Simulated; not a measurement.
## Run report: AlN₂H₆Cl, geometry relaxation

AlN₂H₆Cl, computed with RKS PBE0/def2-SVP.

The input holds or restrains some coordinates. It belongs to a series of runs on one base structure; here: pulled along the bonds that form and break, towards end B.

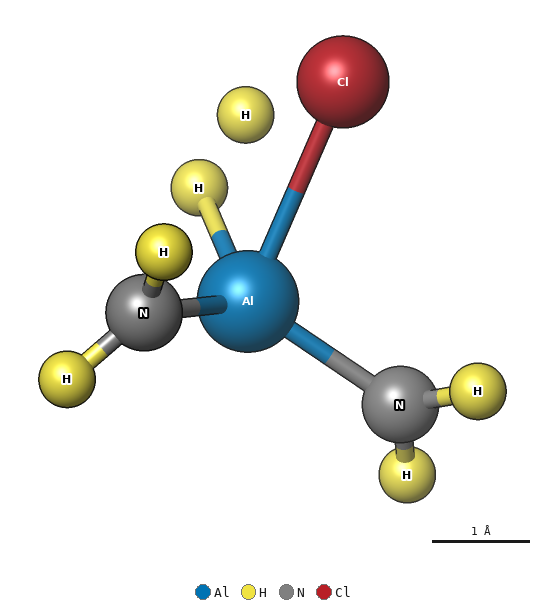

Figure 1. The structure as given in the input (ball-and-stick view, seen at a tilt). Sticks mark near contacts.

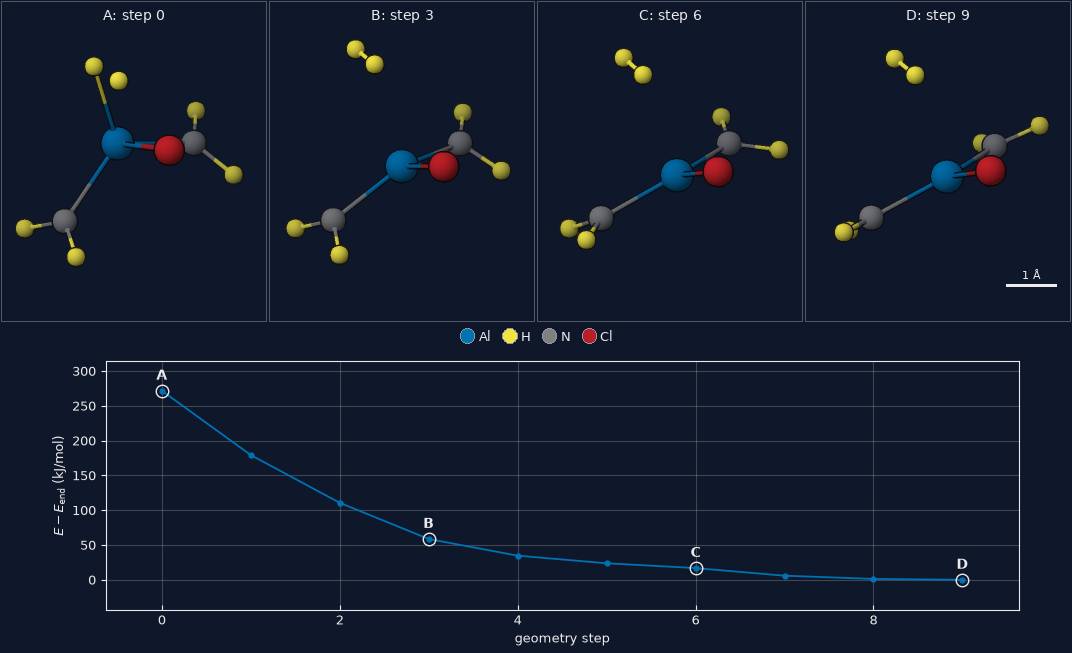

Figure 2. Frames of the restrained relaxation (ball-and-stick view, seen at a tilt) above the curves, on which the letters mark them (the first geometry is step 0 here and step 1 in the log).

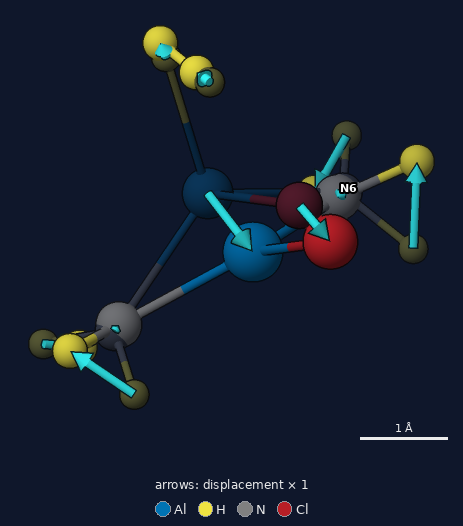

Figure 3. Start (faint) and end (solid) with the displacements as teal arrows, at true length (ball-and-stick view, seen at a tilt). The two geometries are laid on each other by the best rigid fit. The energy falls by 271.7 kJ/mol in 9 geometry steps. Largest force component: 3.2 eV/Å at the start, 1.8 eV/Å at the end. The atom that moves furthest after the best rigid fit is H8 (1.00 Å). By element the largest moves are H 1.00 Å, Al 0.90 Å, Cl 0.55 Å, N 0.11 Å. Among the contacts that change: Al1–H2 1.910 → 2.760 Å, Al1–Cl9 2.530 → 2.195 Å, H2–H10 0.984 → 0.720 Å, Al1–N3 1.920 → 1.762 Å. New bonds form: H2–H10 (0.98 → 0.72 Å). Among the angles that change: N3–Al1–Cl9 96.8° → 117.4°, N6–Al1–Cl9 101.3° → 116.5°, H4–N3–H5 120.0° → 110.1°. (Atoms are counted from 1 in the order of the input.)

The input that produced these results follows, with the program's output.

### Input
```yaml
crystal:
  periodic: [false, false, false]
  atoms:
    - { symbol: Al, position_ang: [0.0, 0.0, 0.0] }
    - { symbol: H, position_ang: [0.0, 0.0, 1.91] }
    - { symbol: "N", position_ang: [1.6627, 0.0, -0.96] }
    - { symbol: H, position_ang: [2.1293, -0.9179, -1.2118] }
    - { symbol: H, position_ang: [2.1141, 0.9179, -1.2382] }
    - { symbol: "N", position_ang: [-1.6627, 0.0, -0.96] }
    - { symbol: H, position_ang: [-2.3316, -0.8164, -0.8614] }
    - { symbol: H, position_ang: [-1.9118, 0.8164, -1.5886] }
    - { symbol: Cl, position_ang: [0.1134, 2.3983, 0.7978] }
    - { symbol: H, position_ang: [0.0464, 0.9821, 1.9502] }
basis:
  gaussian: { orbitals: def2-SVP }
hamiltonian:
  xc: pbe0
relax:
  f_tol: 0.15
  max_steps: 25
  restrain:
    - { distance: [0, 8], at: 2.23, k: 30.0 }
    - { distance: [9, 1], at: 0.66, k: 30.0 }
    - { distance: [0, 1], at: 2.76, k: 30.0 }
    - { distance: [9, 8], at: 2.57, k: 30.0 }
```

Run as:
```bash
dft run input.yaml --threads 2 --pin off --max-ram 3072MiB --backend cpu --events-out ev --progress --plain --runs-dir out
```

### What the program printed
```
The last accepted step is kept in [file] (removed where the run ends without a failure and the disk answers)
Engine: dft, aarch64-unknown-linux-gnu
Functional definition: PBE0
  parameter a = 0.25
  parameter kappa = 0.804
  parameter beta = 0.06672455060314922
  exchange = (1 - a)*pbe_x(kappa = kappa, mu = beta*pi^2/3) + a*exact_x
  correlation = pbe_c(beta = beta)
993 factors; integrals over basis functions are off by at most 4.1e-4 eV
mean field evaluation 1: about -22167.5914 eV, gradient 7.2e1 eV
mean field evaluation 2: about -22122.5561 eV, gradient 1.3e2 eV
mean field evaluation 4: about -22178.3863 eV, gradient 9.3e0 eV
mean field evaluation 8: about -22178.5931 eV, gradient 7.6e-1 eV
mean field evaluation 16: about -22178.5946 eV, gradient 2.8e-4 eV
mean field -22178.59459687 eV, -815.0483182438 hartree, gradient 1.5e-5 eV, S^2 0.000000; 0 other end points of the search recorded, 0 dependent functions left out
the calculation of the forces begins
reference -22178.59462723 eV, -815.0483193595 hartree; 25, 25 occupied and 69, 69 virtual orbitals, 993 factors
relax step   1: F+E_penalty+E_count = -22178.59459687 eV  Δ(F+E_penalty+E_count) = +0.000e0 eV  max|allowed force component| = 3.202e0 eV/Å  E_restraint = 22.04228106 eV  max|allowed force component, restraints' pulls added| = 2.797e1 eV/Å  Δτ_max = 0.0000 Å  (30 SCF iters, accepted)
  distance Al 0 - Cl 8 = 2.5301 Å
  distance H 9 - H 1 = 0.9840 Å
  distance Al 0 - H 1 = 1.9100 Å
  distance H 9 - Cl 8 = 1.8271 Å
these checks for a lower state are left out or cut short: starts, cluster_reference, orbital_swaps, neighbouring_geometries, increment
993 factors; integrals over basis functions are off by at most 3.9e-4 eV
mean field -22179.55207651 eV, -815.0835049713 hartree, gradient 2.2e-5 eV, S^2 0.000000; 0 other end points of the search recorded, 0 dependent functions left out
[... from here on the field's lines of each further geometry are left out, up to the last ...]
relax step   2: F+E_penalty+E_count = -22179.55207651 eV  Δ(F+E_penalty+E_count) = -9.575e-1 eV  max|allowed force component| = 3.623e0 eV/Å  E_restraint = 7.84336803 eV  max|allowed force component, restraints' pulls added| = 1.488e1 eV/Å  Δτ_max = 0.1950 Å  (34 SCF iters, accepted)
relax step   3: F+E_penalty+E_count = -22180.26325247 eV  Δ(F+E_penalty+E_count) = -7.112e-1 eV  max|allowed force component| = 3.186e0 eV/Å  E_restraint = 1.48181791 eV  max|allowed force component, restraints' pulls added| = 7.011e0 eV/Å  Δτ_max = 0.1949 Å  (29 SCF iters, accepted)
relax step   4: F+E_penalty+E_count = -22180.80225013 eV  Δ(F+E_penalty+E_count) = -5.390e-1 eV  max|allowed force component| = 3.224e0 eV/Å  E_restraint = 0.03234938 eV  max|allowed force component, restraints' pulls added| = 2.257e0 eV/Å  Δτ_max = 0.1992 Å  (29 SCF iters, accepted)
relax step   5: F+E_penalty+E_count = -22181.05065478 eV  Δ(F+E_penalty+E_count) = -2.484e-1 eV  max|allowed force component| = 2.060e0 eV/Å  E_restraint = 0.06080818 eV  max|allowed force component, restraints' pulls added| = 9.237e-1 eV/Å  Δτ_max = 0.1949 Å  (28 SCF iters, accepted)
relax step   6: F+E_penalty+E_count = -22181.16408078 eV  Δ(F+E_penalty+E_count) = -1.134e-1 eV  max|allowed force component| = 1.628e0 eV/Å  E_restraint = 0.07625137 eV  max|allowed force component, restraints' pulls added| = 1.361e0 eV/Å  Δτ_max = 0.1930 Å  (28 SCF iters, accepted)
relax step   7: F+E_penalty+E_count = -22181.23545930 eV  Δ(F+E_penalty+E_count) = -7.138e-2 eV  max|allowed force component| = 1.601e0 eV/Å  E_restraint = 0.08025196 eV  max|allowed force component, restraints' pulls added| = 9.135e-1 eV/Å  Δτ_max = 0.2000 Å  (28 SCF iters, accepted)
relax step   8: F+E_penalty+E_count = -22181.34909829 eV  Δ(F+E_penalty+E_count) = -1.136e-1 eV  max|allowed force component| = 1.707e0 eV/Å  E_restraint = 0.07398560 eV  max|allowed force component, restraints' pulls added| = 3.363e-1 eV/Å  Δτ_max = 0.2000 Å  (28 SCF iters, accepted)
relax step   9: F+E_penalty+E_count = -22181.39662670 eV  Δ(F+E_penalty+E_count) = -4.753e-2 eV  max|allowed force component| = 1.721e0 eV/Å  E_restraint = 0.07435316 eV  max|allowed force component, restraints' pulls added| = 2.668e-1 eV/Å  Δτ_max = 0.2000 Å  (28 SCF iters, accepted)
the calculation of the forces begins
reference -22181.41051555 eV, -815.1518013465 hartree; 25, 25 occupied and 69, 69 virtual orbitals, 993 factors
relax step  10: F+E_penalty+E_count = -22181.41048669 eV  Δ(F+E_penalty+E_count) = -1.386e-2 eV  max|allowed force component| = 1.766e0 eV/Å  E_restraint = 0.07312277 eV  max|allowed force component, restraints' pulls added| = 6.792e-2 eV/Å  Δτ_max = 0.2000 Å  (28 SCF iters, accepted)
  distance Al 0 - Cl 8 = 2.1951 Å
  distance H 9 - H 1 = 0.7203 Å
  distance Al 0 - H 1 = 2.7598 Å
  distance H 9 - Cl 8 = 2.5748 Å
993 factors; integrals over basis functions are off by at most 5.2e-4 eV
mean field evaluation 96: about -22181.4105 eV, gradient 1.6e-3 eV
mean field -22181.41048669 eV, -815.1518002859 hartree, gradient 8.3e-6 eV, S^2 0.000000; 1 other end points of the search recorded, 0 dependent functions left out
the calculation of the forces begins
reference -22181.41051555 eV, -815.1518013465 hartree; 25, 25 occupied and 69, 69 virtual orbitals, 993 factors
Total energy: -22181.41051555 eV, -815.1518013465 hartree
Atom 0 at     0.023241     0.706255    -0.549863 Å, force    -0.015725     0.993613     0.374555 eV/Å
Atom 1 at     0.007227     0.060052     2.133172 Å, force    -0.038527    -1.766383     0.369979 eV/Å
Atom 2 at     1.584757    -0.028507    -0.902977 Å, force     0.009172    -0.067919    -0.019279 eV/Å
Atom 3 at     1.734730    -0.878017    -1.434309 Å, force    -0.012291    -0.002183     0.025840 eV/Å
Atom 4 at     2.472563     0.357305    -0.605828 Å, force     0.013492     0.035547    -0.008305 eV/Å
Atom 5 at    -1.551981     0.031677    -0.963989 Å, force    -0.054353    -0.002782     0.026811 eV/Å
Atom 6 at    -1.746325    -0.891056    -1.335301 Å, force     0.022140     0.040896     0.015441 eV/Å
Atom 7 at    -2.417392     0.533994    -0.795736 Å, force     0.034682    -0.040998    -0.034687 eV/Å
Atom 8 at     0.028135     2.724945     0.312273 Å, force     0.002832    -0.835415    -0.484134 eV/Å
Atom 9 at     0.024844     0.763753     1.980557 Å, force     0.038578     1.645624    -0.266221 eV/Å
Dipole moment:    -0.003638    -0.596552    -0.184436 e Å
```

### Trajectory as extended XYZ (Å, eV, eV/Å), 10 frames, from step=1 to step=10
```
10
Properties=species:S:1:pos:R:3:forces:R:3 step=1 energy=-22178.59460
Al    0.0000    0.0000    0.0000    0.1788   3.2019  -2.2994
H     0.0000    0.0000    1.9100   -0.0010   0.4389  -0.0792
N     1.6627    0.0000   -0.9600   -1.1328  -0.9148   0.8897
H     2.1293   -0.9179   -1.2118   -0.4200   2.0369   0.1524
H     2.1141    0.9179   -1.2382   -0.4891  -1.8601   0.6360
N    -1.6627    0.0000   -0.9600    0.9123  -1.1213   1.2775
H    -2.3316   -0.8164   -0.8614    0.8043   1.8693  -0.6042
H    -1.9118    0.8164   -1.5886    0.2284  -1.6396   1.1789
Cl    0.1134    2.3983    0.7978   -0.0174  -1.0225   0.0776
H     0.0464    0.9821    1.9502   -0.0635  -0.9887  -1.2292
10
Properties=species:S:1:pos:R:3:forces:R:3 step=2 energy=-22179.55208
Al    0.0038    0.1165   -0.1563    0.1266   3.6225  -1.3549
H     0.0012    0.0321    2.1002   -0.0405  -0.6940   0.1375
N     1.6632   -0.0033   -0.9614   -0.9786  -0.8105   0.5949
H     2.1267   -0.9026   -1.2111   -0.2120   1.4495   0.0020
H     2.1131    0.9004   -1.2330   -0.2152  -1.3534   0.5247
N    -1.6627   -0.0045   -0.9593    0.8571  -0.9198   0.8848
H    -2.3258   -0.8027   -0.8655    0.5188   1.3173  -0.5073
H    -1.9132    0.8003   -1.5790    0.0057  -1.1891   0.8806
Cl    0.1153    2.4295    0.6666   -0.0463  -1.3035  -0.8039
H     0.0383    0.8147    2.0367   -0.0156  -0.1188  -0.3585
10
Properties=species:S:1:pos:R:3:forces:R:3 step=3 energy=-22180.26325
Al    0.0072    0.2589   -0.2893   -0.0372   2.6986  -0.4964
H     0.0006    0.0111    2.2359   -0.1523  -3.1858   0.5114
N     1.6554   -0.0095   -0.9583   -0.6235  -0.2957   0.3144
H     2.1223   -0.8879   -1.2109   -0.0819   0.8534  -0.0856
H     2.1130    0.8799   -1.2245    0.0661  -1.0054   0.3503
N    -1.6535   -0.0123   -0.9553    0.7425  -0.3255   0.4398
H    -2.3175   -0.7895   -0.8696    0.2862   0.7556  -0.3503
H    -1.9164    0.7824   -1.5659   -0.2505  -0.8732   0.5805
Cl    0.1159    2.4431    0.5277   -0.0697  -1.3464  -0.7783
H     0.0328    0.7042    2.1482    0.1203   2.7243  -0.4857
10
Properties=species:S:1:pos:R:3:forces:R:3 step=4 energy=-22180.80225
Al    0.0059    0.4249   -0.3992    0.0081   1.0552  -0.1259
H    -0.0003   -0.0448    2.3204   -0.1413  -3.2239   0.5379
N     1.6413   -0.0105   -0.9485   -0.5564   0.1729   0.2388
H     2.0891   -0.8775   -1.2168    0.0108   0.1953  -0.1418
H     2.1604    0.8366   -1.1885    0.3089  -0.4950   0.1875
N    -1.6313   -0.0165   -0.9554    0.6702   0.1679   0.1961
H    -2.2797   -0.7866   -0.8640    0.0356   0.1288  -0.1424
H    -1.9668    0.7519   -1.5416   -0.4013  -0.3977   0.2181
Cl    0.1121    2.4633    0.4138   -0.0559  -0.6038  -0.4516
H     0.0290    0.6396    2.2179    0.1213   3.0005  -0.5167
10
Properties=species:S:1:pos:R:3:forces:R:3 step=5 energy=-22181.05065
Al    0.0075    0.5340   -0.4428    0.0656   0.7111   0.1318
H    -0.0074   -0.0835    2.2577   -0.0907  -2.0601   0.5371
N     1.6211   -0.0105   -0.9335    0.1141   0.8670   0.1189
H     2.0094   -0.8953   -1.2352   -0.0331   0.1473  -0.0779
H     2.2756    0.7847   -1.0401   -0.1960  -0.9237   0.1783
N    -1.6071   -0.0185   -0.9328    0.1967   0.5177  -0.1108
H    -2.1990   -0.8303   -0.8183    0.0961   0.0721  -0.0645
H    -2.0681    0.7298   -1.4645   -0.1838  -0.5063   0.3141
Cl    0.1063    2.5683    0.3890   -0.0410  -0.7577  -0.5158
H     0.0215    0.6017    2.0585    0.0720   1.9326  -0.5113
10
Properties=species:S:1:pos:R:3:forces:R:3 step=6 energy=-22181.16408
Al    0.0137    0.5615   -0.4897   -0.1682   1.1251   0.4777
H    -0.0121   -0.0775    2.1952   -0.0587  -1.6279   0.3938
N     1.5975   -0.0004   -0.9427    1.3611   0.7747   0.0572
H     1.9497   -0.8827   -1.2946   -0.0353   0.1338  -0.0305
H     2.3500    0.7235   -0.8729   -0.7227  -1.1167  -0.0395
N    -1.5796   -0.0202   -0.9365   -0.6819   0.5785  -0.3752
H    -2.1217   -0.8675   -0.8246    0.1366   0.0433  -0.0479
H    -2.1578    0.7310   -1.3511    0.1767  -0.6919   0.4032
Cl    0.1096    2.5919    0.3488   -0.0533  -0.7294  -0.4968
H     0.0106    0.6208    2.0061    0.0457   1.5105  -0.3419
10
Properties=species:S:1:pos:R:3:forces:R:3 step=7 energy=-22181.23546
Al   -0.0027    0.5968   -0.5634   -0.0003   0.6854   0.3437
H     0.0379   -0.0700    2.1164   -0.0989  -1.6015   0.3059
N     1.6361   -0.0049   -0.8957    0.5260   0.7576   0.1917
H     1.9655   -0.8827   -1.2847   -0.0802   0.1595   0.0152
H     2.4301    0.6540   -0.7292   -0.9025  -0.9135  -0.1548
N    -1.6412    0.0038   -0.9544   -0.4268   0.7218  -0.2569
H    -2.1027   -0.9048   -0.9063    0.3107   0.3255  -0.0839
H    -2.3252    0.7380   -1.2420    0.6600  -0.9050   0.4286
Cl    0.0788    2.6096    0.3138   -0.0629  -0.7027  -0.5612
H     0.0832    0.6406    1.9836    0.0750   1.4730  -0.2283
10
Properties=species:S:1:pos:R:3:forces:R:3 step=8 energy=-22181.34910
Al    0.0299    0.6274   -0.5562    0.0140   0.9511   0.4159
H    -0.0587   -0.0127    2.1283   -0.1107  -1.7065   0.3740
N     1.6320   -0.0228   -0.9117    0.1790   0.1241   0.0296
H     1.8938   -0.8482   -1.4400   -0.0669   0.0753   0.0698
H     2.4587    0.5314   -0.6783   -0.2476  -0.2587  -0.0685
N    -1.5926    0.0129   -0.8955   -0.2593  -0.0142  -0.1603
H    -1.9400   -0.9379   -1.0177    0.1936   0.3363  -0.0121
H    -2.3429    0.6898   -1.0576    0.2108  -0.3303   0.1483
Cl    0.0906    2.6511    0.2977   -0.0291  -0.7662  -0.5143
H    -0.0109    0.6894    1.9689    0.1163   1.5891  -0.2822
10
Properties=species:S:1:pos:R:3:forces:R:3 step=9 energy=-22181.39663
Al    0.0224    0.6995   -0.5456    0.0199   0.9234   0.4405
H    -0.0079    0.0158    2.1276   -0.0575  -1.7209   0.3861
N     1.5872   -0.0257   -0.8969    0.2220   0.0057  -0.0209
H     1.7672   -0.8749   -1.4229   -0.0338   0.1012   0.0703
H     2.4614    0.4346   -0.6539   -0.1239  -0.1268  -0.0402
N    -1.5589    0.0222   -0.9238   -0.2668  -0.0490  -0.1061
H    -1.7991   -0.9382   -1.1597    0.0930   0.2499   0.0250
H    -2.3830    0.6178   -0.9740    0.1027  -0.1822   0.0583
Cl    0.0536    2.7131    0.3290   -0.0151  -0.8165  -0.5347
H     0.0170    0.7161    1.9583    0.0595   1.6152  -0.2783
10
Properties=species:S:1:pos:R:3:forces:R:3 step=10 energy=-22181.41049
Al    0.0232    0.7063   -0.5499   -0.0157   0.9936   0.3746
H     0.0072    0.0601    2.1332   -0.0385  -1.7664   0.3700
N     1.5848   -0.0285   -0.9030    0.0092  -0.0679  -0.0193
H     1.7347   -0.8780   -1.4343   -0.0123  -0.0022   0.0258
H     2.4726    0.3573   -0.6058    0.0135   0.0355  -0.0083
N    -1.5520    0.0317   -0.9640   -0.0544  -0.0028   0.0268
H    -1.7463   -0.8911   -1.3353    0.0221   0.0409   0.0154
H    -2.4174    0.5340   -0.7957    0.0347  -0.0410  -0.0347
Cl    0.0281    2.7249    0.3123    0.0028  -0.8354  -0.4841
H     0.0248    0.7638    1.9806    0.0386   1.6456  -0.2662
```

### Results in brief

```json
{"quantity": "outcome", "value": "converged under the restraints of the input"}
{"quantity": "total energy", "value": "−22181.4105 eV"}
{"quantity": "mean-field energy", "value": "−22181.4105 eV"}
{"quantity": "largest force (length of the vector) at the end, held atoms and coordinates included", "value": "1.805 eV/Å"}
{"quantity": "hardware", "value": "2 threads of Arm Neoverse V2, 24 GiB of memory available, shared host"}
{"quantity": "wall time", "value": "22 s (CPU time 42 s)"}
{"quantity": "peak memory", "value": "0.19 GiB"}
```
